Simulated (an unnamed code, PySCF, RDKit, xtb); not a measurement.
# Isomers of C2H10B2O2, a sample narrowed down, part 2 of 3

A sample of isomers of C2H10B2O2 is drawn. Aim: find which of them has the lowest free energy at 298.15 K, then its properties. The sample is small against all isomers, and the most stable one of this formula need not be in it. One structure proposed beforehand is put among the starts (marked given), to see whether the search confirms or beats it.

xtb, the unnamed code and PySCF; isolated molecules.

## Step 6: Third filter: density-functional geometries

4 candidates are relaxed at PBE0-D4/def2-SVP (chosen among the lowest in one piece). The first, c599ar:

input.yaml

```yaml
crystal:
  periodic: [false, false, false]
  atoms:
    - {symbol: C, position_ang: [-0.969047, 1.876112, -0.227520]}
    - {symbol: C, position_ang: [1.041184, -1.391796, -1.219603]}
    - {symbol: B, position_ang: [-0.593921, 0.742968, 0.803566]}
    - {symbol: B, position_ang: [0.537238, -1.095777, 0.245434]}
    - {symbol: O, position_ang: [0.931675, 0.352405, 0.727766]}
    - {symbol: O, position_ang: [-0.986205, -0.691026, 0.278799]}
    - {symbol: H, position_ang: [-2.061750, 2.016526, -0.279936]}
    - {symbol: H, position_ang: [-0.533714, 2.843746, 0.073548]}
    - {symbol: H, position_ang: [-0.610260, 1.648058, -1.244719]}
    - {symbol: H, position_ang: [-0.934128, 0.866278, 1.970531]}
    - {symbol: H, position_ang: [1.330499, 0.331259, 1.606292]}
    - {symbol: H, position_ang: [0.771523, -1.906695, 1.128778]}
    - {symbol: H, position_ang: [0.770089, -0.587281, -1.922942]}
    - {symbol: H, position_ang: [0.610992, -2.332394, -1.602592]}
    - {symbol: H, position_ang: [2.137999, -1.505079, -1.244804]}
    - {symbol: H, position_ang: [-1.465173, -1.190003, 0.951801]}
basis:
  gaussian: {orbitals: def2-SVP}
hamiltonian: {xc: pbe0, dispersion: d4}
scf: {lower_state_search: "off"}
relax: {f_tol: 0.006}
```

The run is started by

```
dft run input.yaml --threads 2 --pin off --max-ram 6090MiB --events-out events.jsonl --progress --plain --runs-dir runs
```

Standard output, shortened:

```text
Warning: RAYON_NUM_THREADS=2 ignored (pool sized by the plan → 2); use --threads N
[...]
Functional definition: PBE0
  name "PBE0"
[...]
1495 factors; integrals over basis functions are off by at most 3.6e-4 eV
[...]
mean field -7672.10837659 eV, -281.9447824980 hartree, gradient 3.1e-6 eV, S^2 0.000000; 0 other end points of the search recorded, 0 dependent functions left out
[...]
Atom 12 at     0.771379    -0.591344    -1.927676 Å, force     0.000224     0.000508    -0.002210 eV/Å
Atom 13 at     0.611024    -2.333920    -1.596600 Å, force    -0.000372    -0.000846    -0.000111 eV/Å
Atom 14 at     2.136650    -1.504933    -1.239693 Å, force     0.000990    -0.000030     0.000229 eV/Å
Atom 15 at    -1.457703    -1.185729     0.953974 Å, force    -0.004586    -0.001905    -0.002860 eV/Å
Dipole moment:    -0.020546    -0.133662     0.398643 e Å
Checks for a lower state left out: stability, starts, cluster_reference, orbital_swaps, neighbouring_geometries, increment
```

It took 11 s on 2 threads of Arm Neoverse V2, shared host; peak memory 0.32 GiB.

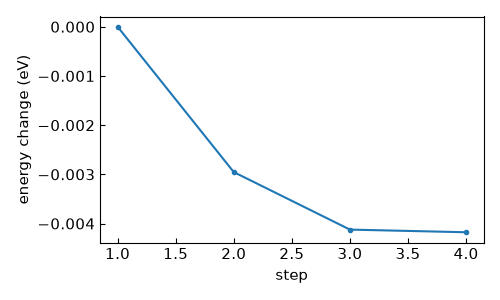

Energy along the run, all evaluated steps.

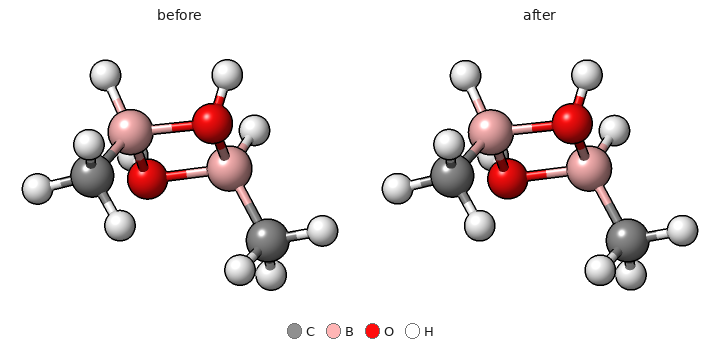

Before and after, at one scale.

After the run. Bond lengths: C1–B3 1.578 Å, C2–B4 1.578 Å, B3–O5 1.567 Å, B4–O5 1.567 Å, B3–O6 1.567 Å, B4–O6 1.567 Å, C1–H7 1.102 Å, C1–H8 1.102 Å, C1–H9 1.102 Å, B3–H10 1.223 Å, O5–H11 0.962 Å, B4–H12 1.223 Å, C2–H13 1.102 Å, C2–H14 1.102 Å, C2–H15 1.102 Å, O6–H16 0.962 Å. Some angles: C1–B3–O5 112.5°, C1–B3–O6 112.5°, O5–B3–O6 90.0°, C2–B4–O5 112.5°, C2–B4–O6 112.5°, O5–B4–O6 90.0°, B3–O5–B4 89.9°, B3–O6–B4 89.9°, C1–B3–H10 118.5°, O5–B3–H10 109.9°.

## Step 7: Ranking at PBE0-D4/def2-SVP

In the column r2SCAN-D4/def2-SVP, labels ending in r are relaxed at that level and the others are single points on GFN2-xTB geometries, so part of their difference is relaxation.

| label | spin | r2SCAN-D4/def2-SVP (kcal/mol) | PBE0-D4/def2-SVP, relaxed (kcal/mol) | time | note |
| --- | --- | --- | --- | --- | --- |
| c599c | singlet | 0.0 | 0.0 | 20 s |  |
| c599a | singlet | 1.2 | 0.9 | 19 s | same minimum as c599ar |
| c599ar | singlet | -1.2 | 0.9 | 11 s |  |
| c732a | singlet | 1.3 | 1.4 | 22 s |  |

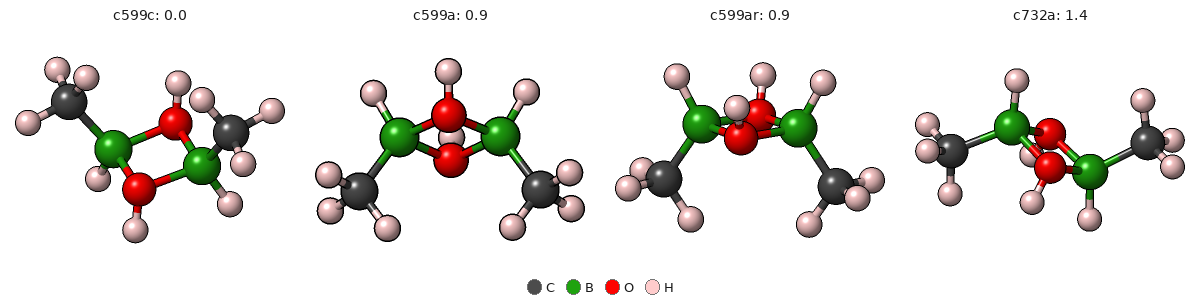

The relaxed structures, with energies at PBE0-D4/def2-SVP in kcal/mol.

## Step 8: Harmonic analysis of the finalists

The lowest few go on as finalists. In this search the thermal terms come from GFN2-xTB at its own nearest minimum. The first, c599ar:

start.xyz

```xyz
16
c599ar
C     -0.968440     1.875773    -0.227741
C      1.040496    -1.391401    -1.219683
B     -0.589765     0.738048     0.798212
B      0.533425    -1.088410     0.243692
O      0.926425     0.348856     0.728343
O     -0.981143    -0.688660     0.282075
H     -2.061019     2.012620    -0.276592
H     -0.535186     2.841520     0.079637
H     -0.610467     1.654425    -1.245891
H     -0.932964     0.867404     1.964572
H      1.323170     0.326842     1.604552
H      0.771118    -1.903790     1.123220
H      0.771379    -0.591344    -1.927676
H      0.611024    -2.333920    -1.596600
H      2.136650    -1.504933    -1.239693
H     -1.457703    -1.185729     0.953974
```

The run is started by

```
xtb start.xyz --gfn 2 --ohess tight
```

Standard output, shortened:

```text
[...]
         ::                     SUMMARY                     ::
         :::::::::::::::::::::::::::::::::::::::::::::::::::::
         :: total energy             -20.059812051658 Eh    ::
         :: gradient norm              0.000089475425 Eh/a0 ::
         :: HOMO-LUMO gap              9.190746572817 eV    ::
         ::.................................................::
         :: SCC energy               -20.246575326402 Eh    ::
         :: -> isotropic ES            0.087660132690 Eh    ::
         :: -> anisotropic ES          0.010700426633 Eh    ::
         :: -> anisotropic XC          0.001892567724 Eh    ::
         :: -> dispersion             -0.008844043798 Eh    ::
         :: repulsion energy           0.186763274744 Eh    ::
         :: add. restraining           0.000000000000 Eh    ::
         :: total charge              -0.000000000000 e     ::
         :::::::::::::::::::::::::::::::::::::::::::::::::::::
[...]
          | TOTAL ENERGY              -20.059812051658 Eh   |
          | TOTAL ENTHALPY            -19.920681362445 Eh   |
          | TOTAL FREE ENERGY         -19.960849447974 Eh   |
          | GRADIENT NORM               0.000089476635 Eh/α |
[...]
```

## Step 9: Thermal terms of the finalists

As xtb prints them, at 298.15 K, with its own treatment of low modes:

| label | SMILES | spin | lowest mode (cm⁻¹) | zero-point (kcal/mol) | G − E (kcal/mol) |
| --- | --- | --- | --- | --- | --- |
| c599c | C[BH-]1[OH+][BH-](C)[OH+]1 | singlet | 60 | 81.9 | 62.1 |
| c599ar | C[B@H-]1[OH+][B@@H-](C)[OH+]1 | singlet | 58 | 81.6 | 62.1 |
| c732a | C[B@H-]1[OH+][B@H-](C)[OH+]1 | singlet | 63 | 81.7 | 62.0 |

## Step 10: The final energy

Single points at CCSD(T)/def2-SVP + MP2/def2-TZVPP - MP2/def2-SVP on the refined geometries decide the order.

c599c, CCSD(T)/def2-SVP:

input.yaml

```yaml
crystal:
  periodic: [false, false, false]
  atoms:
    - {symbol: C, position_ang: [-1.362674, 0.211753, -1.685999]}
    - {symbol: C, position_ang: [-1.190270, 1.245958, 2.221799]}
    - {symbol: B, position_ang: [-0.660750, -0.632122, -0.544445]}
    - {symbol: B, position_ang: [-0.566455, -0.066572, 1.592443]}
    - {symbol: O, position_ang: [-1.578900, -0.847542, 0.698443]}
    - {symbol: O, position_ang: [0.320415, 0.219338, 0.332280]}
    - {symbol: H, position_ang: [-1.797856, 1.157754, -1.319569]}
    - {symbol: H, position_ang: [-0.637198, 0.472736, -2.473282]}
    - {symbol: H, position_ang: [-2.162262, -0.368182, -2.176860]}
    - {symbol: H, position_ang: [-0.123158, -1.680902, -0.850978]}
    - {symbol: H, position_ang: [-2.412857, -0.370985, 0.609116]}
    - {symbol: H, position_ang: [0.017264, -0.838661, 2.331402]}
    - {symbol: H, position_ang: [-1.674638, 1.896900, 1.473309]}
    - {symbol: H, position_ang: [-0.408336, 1.845765, 2.714802]}
    - {symbol: H, position_ang: [-1.933933, 1.001557, 2.998874]}
    - {symbol: H, position_ang: [1.182759, -0.201490, 0.405617]}
basis:
  gaussian:
    orbitals: def2-SVP
total_charge: 0
correlation:
  method: ccsd_t
  frozen_orbitals: {O: 1, H: 0, C: 1, B: 1}
magnetization:
  spin_polarized: false
  initial_magnetization: 0
```

The run is started by

```
dft run input.yaml --threads 2 --pin off --max-ram 6090MiB --events-out events.jsonl --progress --plain --runs-dir runs
```

Standard output, shortened:

```text
Warning: RAYON_NUM_THREADS=2 ignored (pool sized by the plan → 2); use --threads N
Functional definition: HF
  name "HF"
[...]
1356 factors; integrals over basis functions are off by at most 1.4e-3 eV
[...]
mean field -7634.00196623 eV, -280.5443977465 hartree, gradient 3.9e-6 eV, S^2 0.000000; 0 other end points of the search recorded, 0 dependent functions left out
6 core orbitals not correlated: weight in the atoms' cores, before any rotation towards them, 1.000 or more for the frozen orbitals, at most 0.000 for the correlated occupied ones
reference -7634.00196623 eV, -280.5443977465 hartree; 18, 18 occupied and 110, 110 virtual orbitals, 1356 factors
second order -23.49324025 eV of doubles, -0.00000000 eV of singles
cycle   1  -24.50875399 eV  change    -1.0e0 eV  update   9.9e-2
[...]
cycle   8  -25.21867920 eV  change    9.2e-6 eV  update   2.0e-5
perturbative correction -0.65808324 eV, -0.0241841128 hartree
Total energy: -7659.87872867 eV, -281.4953512262 hartree
```

Run time: 28 s. Hardware: 2 threads of Arm Neoverse V2, shared host; peak memory 1 GiB.

## Step 11: c599c at MP2/def2-TZVPP

input.yaml

```yaml
crystal:
  periodic: [false, false, false]
  atoms:
    - symbol: C
      position_ang: [-1.362674, 0.211753, -1.685999]
    - symbol: C
      position_ang: [-1.190270, 1.245958, 2.221799]
    - symbol: B
      position_ang: [-0.660750, -0.632122, -0.544445]
    - symbol: B
      position_ang: [-0.566455, -0.066572, 1.592443]
    - symbol: O
      position_ang: [-1.578900, -0.847542, 0.698443]
    - symbol: O
      position_ang: [0.320415, 0.219338, 0.332280]
    - symbol: H
      position_ang: [-1.797856, 1.157754, -1.319569]
    - symbol: H
      position_ang: [-0.637198, 0.472736, -2.473282]
    - symbol: H
      position_ang: [-2.162262, -0.368182, -2.176860]
    - symbol: H
      position_ang: [-0.123158, -1.680902, -0.850978]
    - symbol: H
      position_ang: [-2.412857, -0.370985, 0.609116]
    - symbol: H
      position_ang: [0.017264, -0.838661, 2.331402]
    - symbol: H
      position_ang: [-1.674638, 1.896900, 1.473309]
    - symbol: H
      position_ang: [-0.408336, 1.845765, 2.714802]
    - symbol: H
      position_ang: [-1.933933, 1.001557, 2.998874]
    - symbol: H
      position_ang: [1.182759, -0.201490, 0.405617]
basis:
  gaussian:
    orbitals: def2-TZVPP
correlation:
  method: mp2
  frozen_orbitals: {O: 1, H: 0, C: 1, B: 1}
```

The run is started by

```
dft run input.yaml --threads 2 --pin off --max-ram 6090MiB --events-out events.jsonl --progress --plain --runs-dir runs
```

Standard output, shortened:

```text
Warning: RAYON_NUM_THREADS=2 ignored (pool sized by the plan → 2); use --threads N
[... 2 set-up lines as earlier in the session ...]
[...]
1925 factors; integrals over basis functions are off by at most 9.7e-4 eV
[...]
mean field -7642.80512033 eV, -280.8679076928 hartree, gradient 5.7e-6 eV, S^2 0.000000; 0 other end points of the search recorded, 0 dependent functions left out
6 core orbitals not correlated: weight in the atoms' cores, before any rotation towards them, 1.000 or more for the frozen orbitals, at most 0.000 for the correlated occupied ones
reference -7642.80512033 eV, -280.8679076928 hartree; 18, 18 occupied and 302, 302 virtual orbitals, 1925 factors
second order -29.24804711 eV of doubles, -0.00000000 eV of singles
Total energy: -7672.05316744 eV, -281.9427535989 hartree
```

Run time: 8.7 s. Hardware: 2 threads of Arm Neoverse V2, shared host; peak memory 1.1 GiB.

## Step 12: c599ar at CCSD(T)/def2-SVP

input.yaml

```yaml
crystal:
  periodic: [false, false, false]
  atoms:
    - symbol: C
      position_ang: [-0.968440, 1.875773, -0.227741]
    - symbol: C
      position_ang: [1.040496, -1.391401, -1.219683]
    - symbol: B
      position_ang: [-0.589765, 0.738048, 0.798212]
    - symbol: B
      position_ang: [0.533425, -1.088410, 0.243692]
    - symbol: O
      position_ang: [0.926425, 0.348856, 0.728343]
    - symbol: O
      position_ang: [-0.981143, -0.688660, 0.282075]
    - symbol: H
      position_ang: [-2.061019, 2.012620, -0.276592]
    - symbol: H
      position_ang: [-0.535186, 2.841520, 0.079637]
    - symbol: H
      position_ang: [-0.610467, 1.654425, -1.245891]
    - symbol: H
      position_ang: [-0.932964, 0.867404, 1.964572]
    - symbol: H
      position_ang: [1.323170, 0.326842, 1.604552]
    - symbol: H
      position_ang: [0.771118, -1.903790, 1.123220]
    - symbol: H
      position_ang: [0.771379, -0.591344, -1.927676]
    - symbol: H
      position_ang: [0.611024, -2.333920, -1.596600]
    - symbol: H
      position_ang: [2.136650, -1.504933, -1.239693]
    - symbol: H
      position_ang: [-1.457703, -1.185729, 0.953974]
basis:
  gaussian: {orbitals: def2-SVP}
correlation: {method: ccsd_t, frozen_orbitals: {O: 1, H: 0, C: 1, B: 1}}
```

The run is started by

```
dft run input.yaml --threads 2 --pin off --max-ram 6090MiB --events-out events.jsonl --progress --plain --runs-dir runs
```

Standard output, shortened:

```text
Warning: RAYON_NUM_THREADS=2 ignored (pool sized by the plan → 2); use --threads N
[... 2 set-up lines as earlier in the session ...]
[...]
1358 factors; integrals over basis functions are off by at most 1.3e-3 eV
[...]
mean field -7633.98438321 eV, -280.5437515826 hartree, gradient 4.4e-6 eV, S^2 0.000000; 0 other end points of the search recorded, 0 dependent functions left out
6 core orbitals not correlated: weight in the atoms' cores, before any rotation towards them, 1.000 or more for the frozen orbitals, at most 0.000 for the correlated occupied ones
reference -7633.98438321 eV, -280.5437515826 hartree; 18, 18 occupied and 110, 110 virtual orbitals, 1358 factors
second order -23.47597012 eV of doubles, -0.00000000 eV of singles
cycle   1  -24.49504657 eV  change    -1.0e0 eV  update   9.8e-2
[...]
cycle   8  -25.20267003 eV  change    4.3e-6 eV  update   2.8e-5
perturbative correction -0.65556745 eV, -0.0240916593 hartree
Total energy: -7659.84262069 eV, -281.4940242825 hartree
```

Wall time 28 s (2 threads of Arm Neoverse V2, shared host); peak memory 1 GiB.

## Step 13: Free energies and the winner

Energies in kcal/mol from c599c; G adds the thermal terms to the CCSD(T)/def2-SVP + MP2/def2-TZVPP - MP2/def2-SVP energy. The columns left of the relaxed level are at the tight-binding geometries, except for labels with r, relaxed at the screening level.

| label | SMILES | spin | r2SCAN-D4/def2-SVP | PBE0-D4/def2-SVP | HF/def2-SVP | MP2/def2-SVP | CCSD(T)/def2-SVP + MP2/def2-TZVPP - MP2/def2-SVP | G | share at equilibrium | T1 |
| --- | --- | --- | --- | --- | --- | --- | --- | --- | --- | --- |
| c599c | C[BH-]1[OH+][BH-](C)[OH+]1 | singlet | 0.0 | 0.0 | 0.0 | 0.0 | 0.0 | 0.0 | 67.2 % | 0.009 |
| c599ar | C[B@H-]1[OH+][B@@H-](C)[OH+]1 | singlet | -1.2 | 0.9 | 0.4 | 0.8 | 0.7 | 0.7 | 20.0 % | 0.009 |
| c732a | C[B@H-]1[OH+][B@H-](C)[OH+]1 | singlet | 1.3 | 1.4 | 1.4 | 1.4 | 1.1 | 1.0 | 12.8 % | 0.009 |

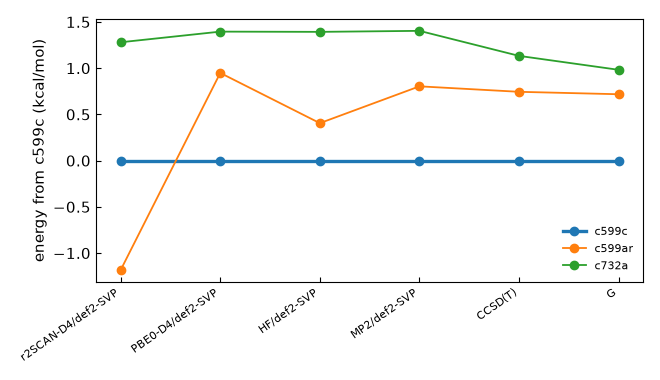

The finalists at each level, measured from c599c.

Lowest found: c599c, `C[BH-]1[OH+][BH-](C)[OH+]1`, a singlet. Bond lengths: C1–B3 1.584 Å, C2–B4 1.584 Å, B3–O5 1.560 Å, B4–O5 1.560 Å, B3–O6 1.567 Å, B4–O6 1.567 Å, C1–H7 1.104 Å, C1–H8 1.102 Å, C1–H9 1.103 Å, B3–H10 1.218 Å, O5–H11 0.965 Å, B4–H12 1.218 Å, C2–H13 1.104 Å, C2–H14 1.102 Å, C2–H15 1.103 Å, O6–H16 0.962 Å. Some angles: C1–B3–O5 112.8°, C1–B3–O6 113.0°, O5–B3–O6 89.9°, C2–B4–O5 112.8°, C2–B4–O6 113.0°, O5–B4–O6 89.9°, B3–O5–B4 90.3°, B3–O6–B4 89.8°, C1–B3–H10 118.2°, O5–B3–H10 110.0°.

```xyz
16

C    -1.3627    0.2118   -1.6860
C    -1.1903    1.2460    2.2218
B    -0.6607   -0.6321   -0.5444
B    -0.5665   -0.0666    1.5924
O    -1.5789   -0.8475    0.6984
O     0.3204    0.2193    0.3323
H    -1.7979    1.1578   -1.3196
H    -0.6372    0.4727   -2.4733
H    -2.1623   -0.3682   -2.1769
H    -0.1232   -1.6809   -0.8510
H    -2.4129   -0.3710    0.6091
H     0.0173   -0.8387    2.3314
H    -1.6746    1.8969    1.4733
H    -0.4083    1.8458    2.7148
H    -1.9339    1.0016    2.9989
H     1.1828   -0.2015    0.4056
```

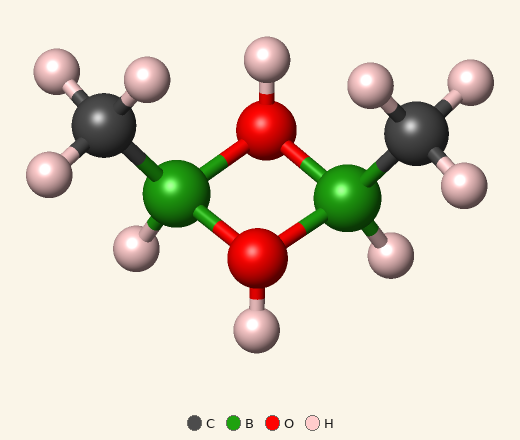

The lowest structure found, seen from a chosen angle (carbon dark grey, boron green, oxygen red, hydrogen pink).

(Continued in part 3 of 3.)
